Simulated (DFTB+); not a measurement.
**C3H7OP (SMILES C=CPCO) at DFTB2-D4**

What is the energy change on altering one bond length of C3H7OP at DFTB2-D4? 

The results are computed with DFTB+ 25.1.

6 further runs of the same task are left out: 6 set aside as unsound or not needed.

## 1. The molecule

C3H7OP has 12 atoms, charge 0, and is taken as a singlet. SMILES: `C=CPCO`. Geometry: relaxed at GFN2-xTB. This is one conformer, not always the lowest.

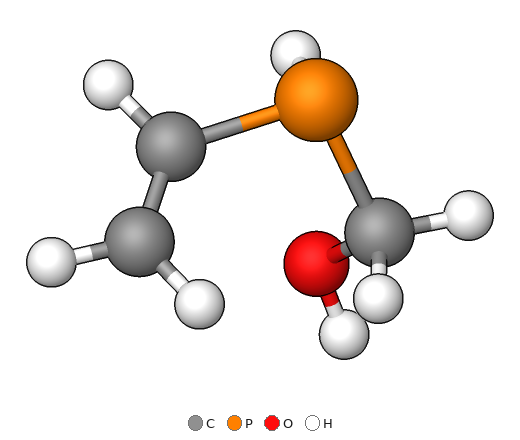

Viewed from a chosen angle; carbon grey, phosphorus orange, oxygen red, hydrogen white.

## 2. Energy and gradient at DFTB2-D4

dftb_in.hsd

```
# DFTB2 energy and gradient
Geometry = GenFormat {
  12 C
  C P O H
     1  1     -1.834330      0.427070     -0.201030
     2  1     -0.907560      0.974100      0.568160
     3  2      0.432020      0.083340      1.419160
     4  1      1.054740     -0.978420      0.018540
     5  3      1.404690     -0.121590     -1.038220
     6  4     -1.836680     -0.622500     -0.443960
     7  4     -2.627030      1.013130     -0.637300
     8  4     -0.955200      2.027710      0.814200
     9  4      1.383790      1.079060      1.190710
    10  4      1.922750     -1.548940      0.380590
    11  4      0.274370     -1.696050     -0.269810
    12  4      1.688440     -0.636910     -1.801060
}

Hamiltonian = DFTB {
  SCC = Yes
  SlaterKosterFiles = Type2FileNames {
    Prefix = "slakos/"
    Separator = ""
    Suffix = ".spl"
    LowerCaseTypeName = Yes
  }
  MaxAngularMomentum {
    C = "p"
    P = "d"
    O = "p"
    H = "s"
  }
  Charge = 0
  SCCTolerance = 1e-08
  MaxSCCIterations = 300
  Filling = Fermi {
    Temperature [Kelvin] = 300
  }
  SpinPolarisation = Colinear {
    UnpairedElectrons = 0
  }
  SpinConstants {
    ShellResolvedSpin = No
    C = -0.023
    P = -0.015
    O = -0.028
    H = -0.072
  }
  Dispersion = DftD4 {
    s6 = 1.0
    s8 = 1.2916225
    s9 = 0.0
    a1 = 0.5965326
    a2 = 4.8778602
  }
}

Analysis {
  PrintForces = Yes
}

Options {
  WriteResultsTag = Yes
}

InputVersion = 25.1
```

The run is started by

```bash
$ dftb+ > run.log
```

The log of the run:

```text
|  DFTB+ development version (commit: a23bfb2)

Reading input file 'dftb_in.hsd'
Parser version: 14

--------------------------------------------------------------------------------
Reading SK-files:
./slakos/cc.spl
./slakos/cp.spl
./slakos/co.spl
./slakos/ch.spl
./slakos/pp.spl
./slakos/po.spl
./slakos/ph.spl
./slakos/oo.spl
./slakos/oh.spl
./slakos/hh.spl
Done.

Processed input in HSD format written to 'dftb_pin.hsd'

Starting initialization...
--------------------------------------------------------------------------------
OpenMP threads:              1
Chosen random seed:          1459437802
Current stacksize:           unlimited
Mode:                        Static calculation
Self consistent charges:     Yes
SCC-tolerance:                 0.100000E-07
Max. scc iterations:                    300
Shell resolved Hubbard:      No
Spin polarisation:           Yes
Nr. of up electrons:            15.000000
Nr. of down electrons:          15.000000
Periodic boundaries:         No
Electronic solver:           Relatively robust
Mixer:                       Broyden mixer
Mixing parameter:                  0.200000
Nr. of chrg. vec. in memory:            300
Max. SCC-cycles:                        300
Electronic temperature:              0.950045E-03 H      0.258520E-01 eV
Initial charges:             Set automatically (system chrg:   0.000E+00)
Included shells:             C:  s, p
                             P:  s, p, d
                             O:  s, p
                             H:  s
Using DFT-D4 dispersion corrections
Spin coupling constants:     C   1(s)-1(s):  -0.230000E-01
                             C   1(s)-2(p):  -0.230000E-01
                             C   2(p)-1(s):  -0.230000E-01
                             C   2(p)-2(p):  -0.230000E-01
                             P   1(s)-1(s):  -0.150000E-01
                             P   1(s)-2(p):  -0.150000E-01
                             P   1(s)-3(d):  -0.150000E-01
                             P   2(p)-1(s):  -0.150000E-01
                             P   2(p)-2(p):  -0.150000E-01
                             P   2(p)-3(d):  -0.150000E-01
                             P   3(d)-1(s):  -0.150000E-01
                             P   3(d)-2(p):  -0.150000E-01
                             P   3(d)-3(d):  -0.150000E-01
                             O   1(s)-1(s):  -0.280000E-01
                             O   1(s)-2(p):  -0.280000E-01
                             O   2(p)-1(s):  -0.280000E-01
                             O   2(p)-2(p):  -0.280000E-01
                             H   1(s)-1(s):  -0.720000E-01
Extra options:
                             Mulliken analysis
                             Force calculation
Force type                   original

--------------------------------------------------------------------------------

***  Geometry step: 0

 iSCC Total electronic   Diff electronic      SCC error
    1   -0.13095425E+02    0.00000000E+00    0.47039472E+00
    2   -0.13103697E+02   -0.13095425E+02    0.14184938E+00
    3   -0.13108146E+02   -0.82726240E-02    0.94041288E-01
    4   -0.13111196E+02   -0.44487111E-02    0.87166493E-02
    5   -0.13111233E+02   -0.30496557E-02    0.15258432E-02
    6   -0.13111234E+02   -0.36948503E-04    0.84459829E-03
    7   -0.13111235E+02   -0.15195214E-05    0.25292158E-03
    8   -0.13111235E+02   -0.31117234E-06    0.27723002E-04
    9   -0.13111235E+02   -0.21577721E-07    0.26789833E-04
   10   -0.13111235E+02   -0.80925489E-10    0.35110266E-05
   11   -0.13111235E+02   -0.32232705E-09    0.12200289E-05
   12   -0.13111235E+02   -0.33271164E-11    0.50161101E-06
   13   -0.13111235E+02   -0.38546943E-12    0.35948054E-07
   14   -0.13111235E+02   -0.97699626E-13    0.26712944E-08

Total Energy:                      -12.8634673266 H         -350.0328 eV
Extrapolated to 0K:                -12.8634673266 H         -350.0328 eV
Total Mermin free energy:          -12.8634673266 H         -350.0328 eV
Force related energy:              -12.8634673266 H         -350.0328 eV

--------------------------------------------------------------------------------
--------------------------------------------------------------------------------
SCC                                    +       0.01 ( 81.3%)       0.02 ( 92.3%)
--------------------------------------------------------------------------------
Missing                                +       0.00 ( 18.7%)       0.00 (  7.7%)
Total                                  =       0.01 (100.0%)       0.03 (100.0%)
--------------------------------------------------------------------------------
```

detailed.out:

```text
Fermi distribution function

Calculation with static geometry

********************************************************************************
 iSCC Total electronic   Diff electronic      SCC error
   14   -0.13111235E+02   -0.97699626E-13    0.26712944E-08
********************************************************************************

 Total charge:     0.00000000

 Atomic gross charges (e)
 Atom           Charge
    1      -0.16103640
    2      -0.08753791
    3      -0.02340921
    4       0.07885528
    5      -0.41089547
    6       0.07774943
    7       0.07750536
    8       0.07593671
    9       0.02822422
   10       0.02545955
   11       0.02973828
   12       0.28941017

Nr. of electrons (up):     15.00000000
Atom populations (up)
 Atom       Population
    1       2.08051820
    2       2.04376896
    3       2.51170460
    4       1.96057236
    5       3.20544774
    6       0.46112528
    7       0.46124732
    8       0.46203165
    9       0.48588789
   10       0.48727023
   11       0.48513086
   12       0.35529492

l-shell populations (up)
 Atom Sh.   l       Population
    1   1   0       0.62707076
    1   2   1       1.45344744
    2   1   0       0.62822941
    2   2   1       1.41553954
    3   1   0       0.82432740
    3   2   1       1.62757890
    3   3   2       0.05979830
    4   1   0       0.60915017
    4   2   1       1.35142219
    5   1   0       0.85664870
    5   2   1       2.34879903
    6   1   0       0.46112528
    7   1   0       0.46124732
    8   1   0       0.46203165
    9   1   0       0.48588789
   10   1   0       0.48727023
   11   1   0       0.48513086
   12   1   0       0.35529492

[... 107 lines left out ...]
Spin  up
Fermi level:                        -0.1422570904 H           -3.8710 eV
Band energy:                        -6.1012369818 H         -166.0231 eV
TS:                                  0.0000000000 H            0.0000 eV
Band free energy (E-TS):            -6.1012369818 H         -166.0231 eV
Extrapolated E(0K):                 -6.1012369818 H         -166.0231 eV
Input / Output electrons (up):     15.0000000000     15.0000000000

Spin  down
Fermi level:                        -0.1422570904 H           -3.8710 eV
Band energy:                        -6.1012369818 H         -166.0231 eV
TS:                                  0.0000000000 H            0.0000 eV
Band free energy (E-TS):            -6.1012369818 H         -166.0231 eV
Extrapolated E(0K):                 -6.1012369818 H         -166.0231 eV
Input / Output electrons (down):     15.0000000000     15.0000000000

Energy H0:                         -13.1295589229 H         -357.2735 eV
Energy SCC:                          0.0183243182 H            0.4986 eV
Energy SPIN:                         0.0000000000 H            0.0000 eV
Total Electronic energy:           -13.1112346047 H         -356.7748 eV
Repulsive energy:                    0.2519818121 H            6.8568 eV
Dispersion energy:                  -0.0042145340 H           -0.1147 eV
Total energy:                      -12.8634673266 H         -350.0328 eV
Extrapolated to 0:                 -12.8634673266 H         -350.0328 eV
Total Mermin free energy:          -12.8634673266 H         -350.0328 eV
Force related energy:              -12.8634673266 H         -350.0328 eV

Non-constrained calculation

SCC converged

Total Forces
    1     -0.008813903838     -0.005339229480     -0.006752176534
    2      0.012223793993      0.003270275548      0.014631722571
    3     -0.006505997816     -0.004533879592      0.001383853079
[... 8 lines of this table left out ...]
   12      0.004252388649     -0.010191268894     -0.011315115473

Maximal derivative component:        0.176615E-01 au

Dipole moment:    0.06915054   -0.45888622   -0.24675722 au
Dipole moment:    0.17576315   -1.16637251   -0.62719435 Debye
```

Run time: 0.1 s. Hardware: 1 thread of Intel Xeon Platinum 8488C (Sapphire Rapids), shared host.

## 3. The distorted shape at the same level

geo.xyz

```xyz
12

C     -2.268327     0.712325    -0.382052
C     -1.341557     1.259355     0.387138
P     -0.001977     0.368595     1.238138
C      0.620743    -0.693165    -0.162482
O      0.970693     0.163665    -1.219242
H     -2.270677    -0.337245    -0.624982
H     -3.061027     1.298385    -0.818322
H     -1.389197     2.312965     0.633178
H      0.949793     1.364315     1.009688
H      1.922750    -1.548940     0.380590
H     -0.159627    -1.410795    -0.450832
H      1.254443    -0.351655    -1.982082
```

dftb_in.hsd

```
Geometry = xyzFormat {
  <<< "geo.xyz"
}

Hamiltonian = DFTB {
  SCC = Yes
  SlaterKosterFiles = Type2FileNames {
    Prefix = "slakos/"
    Separator = ""
    Suffix = ".spl"
    LowerCaseTypeName = Yes
  }
  MaxAngularMomentum {
    C = "p"
    P = "d"
    O = "p"
    H = "s"
  }
  Charge = 0
  SCCTolerance = 1e-08
  MaxSCCIterations = 300
  Filling = Fermi {
    Temperature [K] = 300
  }
  SpinPolarisation = Colinear {
    UnpairedElectrons = 0
  }
  SpinConstants {
    ShellResolvedSpin = No
    C = -0.023
    P = -0.015
    O = -0.028
    H = -0.072
  }
  Dispersion = DftD4 {
    s6 = 1.0
    s8 = 1.2916225
    s9 = 0.0
    a1 = 0.5965326
    a2 = 4.8778602
  }
}

Analysis {
  PrintForces = Yes
}

Options {
  WriteResultsTag = Yes
}

InputVersion = 25.1
```

The run is started by

```bash
$ dftb+ > output.log
```

The log of the run:

```text
|  DFTB+ development version (commit: a23bfb2)

Reading input file 'dftb_in.hsd'
Parser version: 14

--------------------------------------------------------------------------------
Reading SK-files:
./slakos/cc.spl
./slakos/cp.spl
./slakos/co.spl
./slakos/ch.spl
./slakos/pp.spl
./slakos/po.spl
./slakos/ph.spl
./slakos/oo.spl
./slakos/oh.spl
./slakos/hh.spl
Done.

Processed input in HSD format written to 'dftb_pin.hsd'

Starting initialization...
--------------------------------------------------------------------------------
OpenMP threads:              1
Chosen random seed:          1459438049
Current stacksize:           unlimited
Mode:                        Static calculation
Self consistent charges:     Yes
SCC-tolerance:                 0.100000E-07
Max. scc iterations:                    300
Shell resolved Hubbard:      No
Spin polarisation:           Yes
Nr. of up electrons:            15.000000
Nr. of down electrons:          15.000000
Periodic boundaries:         No
Electronic solver:           Relatively robust
Mixer:                       Broyden mixer
Mixing parameter:                  0.200000
Nr. of chrg. vec. in memory:            300
Max. SCC-cycles:                        300
Electronic temperature:              0.950045E-03 H      0.258520E-01 eV
[... 1 set-up line as earlier in the session ...]
Included shells:             C:  s, p
                             P:  s, p, d
                             O:  s, p
                             H:  s
Using DFT-D4 dispersion corrections
Spin coupling constants:     C   1(s)-1(s):  -0.230000E-01
                             C   1(s)-2(p):  -0.230000E-01
                             C   2(p)-1(s):  -0.230000E-01
                             C   2(p)-2(p):  -0.230000E-01
                             P   1(s)-1(s):  -0.150000E-01
                             P   1(s)-2(p):  -0.150000E-01
                             P   1(s)-3(d):  -0.150000E-01
                             P   2(p)-1(s):  -0.150000E-01
                             P   2(p)-2(p):  -0.150000E-01
                             P   2(p)-3(d):  -0.150000E-01
                             P   3(d)-1(s):  -0.150000E-01
                             P   3(d)-2(p):  -0.150000E-01
                             P   3(d)-3(d):  -0.150000E-01
                             O   1(s)-1(s):  -0.280000E-01
                             O   1(s)-2(p):  -0.280000E-01
                             O   2(p)-1(s):  -0.280000E-01
                             O   2(p)-2(p):  -0.280000E-01
                             H   1(s)-1(s):  -0.720000E-01
Extra options:
                             Mulliken analysis
                             Force calculation
Force type                   original

--------------------------------------------------------------------------------

***  Geometry step: 0

 iSCC Total electronic   Diff electronic      SCC error
    1   -0.13032620E+02    0.00000000E+00    0.46949401E+00
    2   -0.13037338E+02   -0.13032620E+02    0.14256633E+00
    3   -0.13042153E+02   -0.47180017E-02    0.86700257E-01
    4   -0.13044599E+02   -0.48152150E-02    0.12651565E-01
    5   -0.13044660E+02   -0.24460005E-02    0.35902919E-02
    6   -0.13044670E+02   -0.60840221E-04    0.17990256E-02
    7   -0.13044672E+02   -0.10251427E-04    0.35914241E-03
    8   -0.13044672E+02   -0.14780381E-05    0.84805959E-04
    9   -0.13044672E+02   -0.58813161E-07    0.72578661E-04
   10   -0.13044672E+02    0.20777158E-09    0.21162671E-04
   11   -0.13044672E+02   -0.26230786E-08    0.16878212E-05
   12   -0.13044672E+02   -0.27873703E-09    0.20687612E-05
   13   -0.13044672E+02    0.56665783E-12    0.10038797E-05
   14   -0.13044672E+02   -0.10977885E-11    0.21880095E-07
   15   -0.13044672E+02   -0.34638958E-12    0.28982732E-08

Total Energy:                      -12.8030502353 H         -348.3887 eV
Extrapolated to 0K:                -12.8030502353 H         -348.3887 eV
Total Mermin free energy:          -12.8030502353 H         -348.3887 eV
Force related energy:              -12.8030502353 H         -348.3887 eV

--------------------------------------------------------------------------------
--------------------------------------------------------------------------------
SCC                                    +       0.01 ( 82.6%)       0.02 ( 88.9%)
--------------------------------------------------------------------------------
Missing                                +       0.00 ( 17.4%)       0.00 ( 11.1%)
Total                                  =       0.01 (100.0%)       0.03 (100.0%)
--------------------------------------------------------------------------------
```

detailed.out:

```text
Fermi distribution function

Calculation with static geometry

********************************************************************************
 iSCC Total electronic   Diff electronic      SCC error
   15   -0.13044672E+02   -0.34638958E-12    0.28982732E-08
********************************************************************************

 Total charge:     0.00000000

 Atomic gross charges (e)
 Atom           Charge
    1      -0.16163282
    2      -0.09159440
    3      -0.01407024
    4       0.11386074
    5      -0.35849137
    6       0.07732978
    7       0.07978577
    8       0.07962403
    9       0.02840851
   10      -0.10339743
   11       0.04898432
   12       0.30119311

Nr. of electrons (up):     15.00000000
Atom populations (up)
 Atom       Population
    1       2.08081641
    2       2.04579720
    3       2.50703512
    4       1.94306963
    5       3.17924569
    6       0.46133511
    7       0.46010711
    8       0.46018798
    9       0.48579574
   10       0.55169872
   11       0.47550784
   12       0.34940345

l-shell populations (up)
 Atom Sh.   l       Population
    1   1   0       0.62727097
    1   2   1       1.45354544
    2   1   0       0.62929925
    2   2   1       1.41649795
    3   1   0       0.82305994
    3   2   1       1.61467355
    3   3   2       0.06930162
    4   1   0       0.64001838
    4   2   1       1.30305125
    5   1   0       0.86009193
    5   2   1       2.31915376
    6   1   0       0.46133511
    7   1   0       0.46010711
    8   1   0       0.46018798
    9   1   0       0.48579574
   10   1   0       0.55169872
   11   1   0       0.47550784
   12   1   0       0.34940345

[... 107 lines left out ...]
Spin  up
Fermi level:                        -0.1506322213 H           -4.0989 eV
Band energy:                        -6.1940783800 H         -168.5494 eV
TS:                                  0.0000000000 H            0.0000 eV
Band free energy (E-TS):            -6.1940783800 H         -168.5494 eV
Extrapolated E(0K):                 -6.1940783800 H         -168.5494 eV
Input / Output electrons (up):     15.0000000000     15.0000000000

Spin  down
Fermi level:                        -0.1506322213 H           -4.0989 eV
Band energy:                        -6.1940783800 H         -168.5494 eV
TS:                                  0.0000000000 H            0.0000 eV
Band free energy (E-TS):            -6.1940783800 H         -168.5494 eV
Extrapolated E(0K):                 -6.1940783800 H         -168.5494 eV
Input / Output electrons (down):     15.0000000000     15.0000000000

Energy H0:                         -13.0602564037 H         -355.3877 eV
Energy SCC:                          0.0155844079 H            0.4241 eV
Energy SPIN:                         0.0000000000 H            0.0000 eV
Total Electronic energy:           -13.0446719958 H         -354.9636 eV
Repulsive energy:                    0.2461340502 H            6.6976 eV
Dispersion energy:                  -0.0045122898 H           -0.1228 eV
Total energy:                      -12.8030502353 H         -348.3887 eV
Extrapolated to 0:                 -12.8030502353 H         -348.3887 eV
Total Mermin free energy:          -12.8030502353 H         -348.3887 eV
Force related energy:              -12.8030502353 H         -348.3887 eV

Non-constrained calculation

SCC converged

Total Forces
    1     -0.008953458688     -0.005341894505     -0.007023975030
    2      0.012176626309      0.002708451050      0.013879450972
    3     -0.000106846324     -0.008986039741      0.002051099361
[... 8 lines of this table left out ...]
   12      0.002802156794     -0.009864391323     -0.013686800512

Maximal derivative component:        0.665914E-01 au

Dipole moment:   -0.22678503   -0.16571970   -0.50169660 au
Dipole moment:   -0.57643008   -0.42121748   -1.27518566 Debye
```

Wall time 0.1 s (1 thread of Intel Xeon Platinum 8488C (Sapphire Rapids), shared host).

## 4. What came out

Level: DFTB2-D4.

```
                                                          quantity          value
                                         first shape: total energy   -12.86347 Eh
                                        first shape: dipole moment         1.34 D
                                          first shape: HOMO energy       -6.02 eV
                                          first shape: LUMO energy       -1.72 eV
                                        first shape: HOMO–LUMO gap        4.30 eV
                                    first shape: dispersion energy  -11.07 kJ/mol
                             first shape: largest force on an atom     0.995 eV/Å
                                     distorted shape: total energy   -12.80305 Eh
                                    distorted shape: dipole moment         1.46 D
                                      distorted shape: HOMO energy       -6.16 eV
                                      distorted shape: LUMO energy       -2.04 eV
                                    distorted shape: HOMO–LUMO gap        4.12 eV
                                distorted shape: dispersion energy  -11.85 kJ/mol
                         distorted shape: largest force on an atom     4.304 eV/Å
energy change with the C4–H10 bond stretched from 1.100 to 1.650 Å       1.644 eV
```

**Reading.** With the C4–H10 bond stretched from 1.100 to 1.650 Å the energy rises by 1.64 eV (38 kcal/mol). The first shape isn't relaxed at this level, so the change isn't measured from a minimum. The largest force (first shape) is 0.99 eV/Å: the shape isn't a stationary point for this species at this level. The dipole (first shape) comes from point charges on the atoms alone, without atomic dipoles, so it is partial. The dipole (distorted shape) comes from point charges on the atoms alone, without atomic dipoles, so it is partial.
